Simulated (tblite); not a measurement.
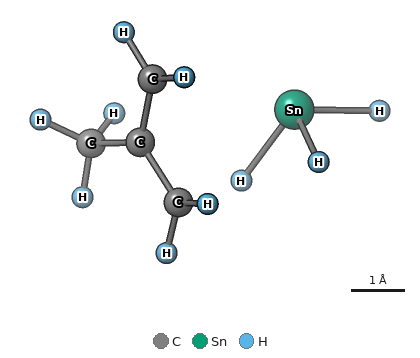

The starting structure (ball-and-stick view, seen at a tilt). Sticks mark near contacts. Bond lengths as drawn: C–C 1.38 to 1.50 Å, C–H 1.08 to 1.09 Å and H–Sn 1.77 to 1.84 Å.

**Saddle-point search of C₄H₁₀Sn**

The run: saddle-point search of C₄H₁₀Sn. Method and program: GFN2-xTB saddle search (eigenvector following) and harmonic vibrations, gas phase (tblite 0.8.0).

Input
```
{"job": {"xc": "GFN2-xTB", "basis": "xTB", "kind": "saddle"}, "charge": 0, "multiplicity": 1}
C     -0.187289    -0.125823     1.314062
C     -0.689023     0.465749     0.168773
C     -1.772044    -0.217487    -0.607890
C     -0.108693     1.596477    -0.355925
Sn     2.112196    -0.589709    -0.630713
H      0.483203     0.430692     1.945316
H     -0.680093    -0.967185     1.773109
H     -1.356025    -0.633021    -1.525062
H     -2.554481     0.491500    -0.871714
H     -2.200785    -1.033850    -0.035780
H      0.616180     2.154141     0.210272
H     -0.483004     2.028956    -1.266489
H      3.514855    -1.712674    -1.047165
H      0.746256    -1.680053    -0.105601
H      2.558745    -0.207714     1.034806
```

The first line tells a small driver script what to run in tblite; the rest is the geometry in Å.

Hardware: 1 CPU thread, shared host.

Launched with:
```bash
OMP_NUM_THREADS=1 python <driver script> task.json out
```

What the program printed
```
step      E/eV     max force
  0    -425.77884   0.6394
  1    -425.87834   0.4168
  2    -425.94670   0.3138
  3    -426.00736   0.2611
  4    -426.08660   0.2415
  5    -426.16090   0.2478
  6    -426.20817   0.1947
  7    -426.26379   0.1712
  8    -426.30959   0.1639
  9    -426.36226   0.1467
 10    -426.40465   0.1447
 11    -426.43447   0.1055
 12    -426.46576   0.1121
 13    -426.48855   0.1204
 14    -426.50835   0.1291
 15    -426.52113   0.1210
 16    -426.53054   0.1056
 17    -426.53703   0.0661
 18    -426.54190   0.0656
 19    -426.54562   0.0659
 20    -426.54846   0.0618
 21    -426.55067   0.0387
 22    -426.55198   0.0520
 23    -426.55285   0.0620
 24    -426.55204   0.1324
 25    -426.55321   0.0177
 26    -426.55342   0.0419
 27    -426.55335   0.0139
 28    -426.55346   0.0218
 29    -426.55354   0.0084
 30    -426.55342   0.0659
 31    -426.55358   0.0062
 32    -426.55360   0.0148
 33    -426.55361   0.0000
lowest wavenumbers (cm-1): -903.4 54.5 93.6 149.4 209.4 257.8
```

Trajectory as extended XYZ (Å, eV, eV/Å), 7 of the 12 frames kept, from step=0 to step=33
```
15
Properties=species:S:1:pos:R:3:forces:R:3 step=0 energy=-425.77884
C    -0.1873   -0.1258    1.3141   -0.4660   0.0270   0.3670
C    -0.6890    0.4657    0.1688    0.0130  -0.0560   0.0840
C    -1.7720   -0.2175   -0.6079   -0.0020  -0.0210   0.0080
C    -0.1087    1.5965   -0.3559    0.4540  -0.4500  -0.0160
Sn    2.1122   -0.5897   -0.6307   -0.0760   0.2270  -0.3580
H     0.4832    0.4307    1.9453    0.0310  -0.1160  -0.0680
H    -0.6801   -0.9672    1.7731    0.0450   0.0570  -0.1060
H    -1.3560   -0.6330   -1.5251   -0.0260   0.0260  -0.0390
H    -2.5545    0.4915   -0.8717    0.0060  -0.0470  -0.0230
H    -2.2008   -1.0339   -0.0358   -0.0570   0.0060   0.0140
H     0.6162    2.1541    0.2103   -0.0130   0.0310  -0.0270
H    -0.4830    2.0290   -1.2665    0.0530   0.0450  -0.0180
H     3.5149   -1.7127   -1.0472   -0.0290   0.0290   0.0200
H     0.7463   -1.6801   -0.1056   -0.0700   0.1090   0.0750
H     2.5587   -0.2077    1.0348    0.1360   0.1330   0.0860
15
Properties=species:S:1:pos:R:3:forces:R:3 step=6 energy=-426.20817
C    -0.3425   -0.1964    1.3678   -0.0380  -0.0070   0.0030
C    -0.7121    0.4039    0.1944    0.0280   0.0230  -0.0280
C    -1.8158   -0.1955   -0.6208    0.0190   0.0210   0.0300
C     0.1252    1.3530   -0.4050   -0.0020  -0.1520   0.0390
Sn    2.0006   -0.4756   -0.6403    0.0510   0.0150   0.1200
H     0.4401    0.2315    1.9717   -0.0680  -0.0490  -0.0030
H    -0.9268   -0.9794    1.8164   -0.0740   0.0610   0.0110
H    -1.4368   -0.4667   -1.6038    0.0020  -0.0060  -0.0670
H    -2.6299    0.5106   -0.7557   -0.0550   0.0770  -0.0150
H    -2.1997   -1.0900   -0.1422   -0.0730  -0.0250   0.0160
H     0.7445    1.9742    0.2241   -0.0100  -0.0430  -0.0110
H    -0.1975    1.8180   -1.3247    0.0620  -0.0760  -0.0160
H     3.4268   -1.5260   -1.1456   -0.0100   0.1200  -0.1530
H     0.7529   -1.5208    0.2383    0.0480   0.0510   0.1210
H     2.7710    0.1592    0.8255    0.1210  -0.0080  -0.0470
15
Properties=species:S:1:pos:R:3:forces:R:3 step=12 energy=-426.46576
C    -0.4755   -0.2435    1.4067    0.0050  -0.0110   0.0220
C    -0.7433    0.3394    0.2003    0.0230  -0.0130  -0.0220
C    -1.8408   -0.1937   -0.6667   -0.0120   0.0010   0.0150
C     0.2205    1.1916   -0.3859   -0.0100  -0.0230   0.0230
Sn    2.0454   -0.4677   -0.4776    0.1050  -0.0130   0.0370
H     0.2526    0.2027    2.0665   -0.0500  -0.0080   0.0000
H    -1.1634   -0.9361    1.8604   -0.0250   0.0090  -0.0090
H    -1.4248   -0.5486   -1.6095   -0.0080  -0.0080  -0.0200
H    -2.5660    0.5865   -0.8939    0.0100   0.0200  -0.0050
H    -2.3550   -1.0182   -0.1796   -0.0210   0.0200  -0.0120
H     0.7449    1.8697    0.2752   -0.0030  -0.0270  -0.0100
H    -0.0307    1.6410   -1.3372    0.0270  -0.0360   0.0010
H     3.3003   -1.2361   -1.5991   -0.0580   0.0650  -0.0310
H     0.8243   -1.3922    0.6556   -0.0160   0.0080   0.0680
H     3.2116    0.2053    0.6850    0.0340   0.0160  -0.0580
15
Properties=species:S:1:pos:R:3:forces:R:3 step=18 energy=-426.54190
C    -0.5944   -0.2719    1.4609    0.0140  -0.0070   0.0150
C    -0.7420    0.2911    0.2261    0.0090   0.0130  -0.0400
C    -1.7664   -0.2256   -0.7358    0.0170   0.0180  -0.0100
C     0.2854    1.1335   -0.2861   -0.0300   0.0070   0.0140
Sn    2.0888   -0.4334   -0.3277    0.0640   0.0140   0.0040
H     0.0219    0.2142    2.2022   -0.0190  -0.0100  -0.0160
H    -1.3275   -0.9636    1.8429    0.0100   0.0080  -0.0050
H    -1.2760   -0.6631   -1.6071   -0.0080   0.0080   0.0290
H    -2.3969    0.5918   -1.0868    0.0240  -0.0160   0.0050
H    -2.3981   -0.9781   -0.2719   -0.0010  -0.0080  -0.0040
H     0.7104    1.8424    0.4153   -0.0060  -0.0100  -0.0050
H     0.0980    1.5857   -1.2513    0.0000   0.0000   0.0080
H     2.8209   -1.1545   -1.8263   -0.0240   0.0100   0.0240
H     0.8745   -1.2735    0.9522   -0.0160  -0.0060   0.0140
H     3.6014    0.3050    0.2935   -0.0330  -0.0210  -0.0320
15
Properties=species:S:1:pos:R:3:forces:R:3 step=21 energy=-426.55067
C    -0.6325   -0.2760    1.4756    0.0100  -0.0060   0.0110
C    -0.7392    0.2909    0.2382    0.0130   0.0070  -0.0220
C    -1.7009   -0.2486   -0.7738    0.0050  -0.0020   0.0000
C     0.2866    1.1661   -0.2215   -0.0200   0.0060   0.0100
Sn    2.0919   -0.3900   -0.2727    0.0380   0.0040  -0.0060
H    -0.0704    0.2244    2.2492   -0.0080  -0.0050  -0.0080
H    -1.3618   -0.9920    1.8175    0.0050   0.0030  -0.0020
H    -1.1561   -0.6804   -1.6143   -0.0050   0.0050   0.0110
H    -2.3250    0.5556   -1.1619    0.0040  -0.0030  -0.0010
H    -2.3424   -1.0119   -0.3414    0.0060   0.0050  -0.0030
H     0.6678    1.8718    0.5078   -0.0030  -0.0070  -0.0050
H     0.1232    1.6328   -1.1840    0.0000   0.0000   0.0030
H     2.5333   -1.2288   -1.8042   -0.0100   0.0080   0.0190
H     0.8982   -1.2133    1.0420   -0.0100  -0.0040   0.0090
H     3.7273    0.2993    0.0434   -0.0240  -0.0130  -0.0130
15
Properties=species:S:1:pos:R:3:forces:R:3 step=27 energy=-426.55335
C    -0.6538   -0.2805    1.4794    0.0000   0.0000  -0.0010
C    -0.7289    0.2871    0.2397   -0.0010  -0.0010   0.0010
C    -1.6482   -0.2631   -0.8046    0.0050   0.0010   0.0070
C     0.2899    1.1909   -0.1792    0.0010   0.0000   0.0000
Sn    2.0964   -0.3541   -0.2194    0.0000   0.0020   0.0030
H    -0.1362    0.2324    2.2749    0.0000   0.0000   0.0000
H    -1.3773   -1.0154    1.7915    0.0000   0.0000   0.0000
H    -1.0738   -0.6481   -1.6463    0.0080  -0.0030  -0.0110
H    -2.2973    0.5264   -1.1809   -0.0080   0.0110  -0.0030
H    -2.2659   -1.0622   -0.4053   -0.0050  -0.0090   0.0050
H     0.6311    1.8979    0.5676    0.0000   0.0000   0.0000
H     0.1463    1.6629   -1.1421    0.0000   0.0000   0.0000
H     2.2979   -1.2803   -1.7307   -0.0010  -0.0010  -0.0020
H     0.9299   -1.1647    1.1142    0.0000   0.0000   0.0000
H     3.7898    0.2709   -0.1587    0.0010   0.0000  -0.0010
15
Properties=species:S:1:pos:R:3:forces:R:3 step=33 energy=-426.55361
C    -0.6602   -0.2761    1.4782    0.0000   0.0000   0.0000
C    -0.7230    0.2859    0.2351    0.0000   0.0000   0.0000
C    -1.6356   -0.2648   -0.8146    0.0000   0.0000   0.0000
C     0.2957    1.1942   -0.1748    0.0000   0.0000   0.0000
Sn    2.0994   -0.3506   -0.1984    0.0000   0.0000   0.0000
H    -0.1561    0.2433    2.2782    0.0000   0.0000   0.0000
H    -1.3840   -1.0134    1.7840    0.0000   0.0000   0.0000
H    -1.0654   -0.5689   -1.6914    0.0000   0.0000   0.0000
H    -2.3411    0.5043   -1.1290    0.0000   0.0000   0.0000
H    -2.1954   -1.1185   -0.4428    0.0000   0.0000   0.0000
H     0.6254    1.9047    0.5737    0.0000   0.0000   0.0000
H     0.1600    1.6630   -1.1404    0.0000   0.0000   0.0000
H     2.2371   -1.3083   -1.6932    0.0000   0.0000   0.0000
H     0.9387   -1.1485    1.1415    0.0000   0.0000   0.0000
H     3.8044    0.2537   -0.2060    0.0000   0.0000   0.0000
```

Results in brief

```tsv
quantity	value
outcome	converged
total energy	−426.5536 eV
point group	C1
wall time	7.5 s
peak memory	0.2 GiB
```

Hardware: one thread of Arm Neoverse N1. The machine was shared with other jobs.
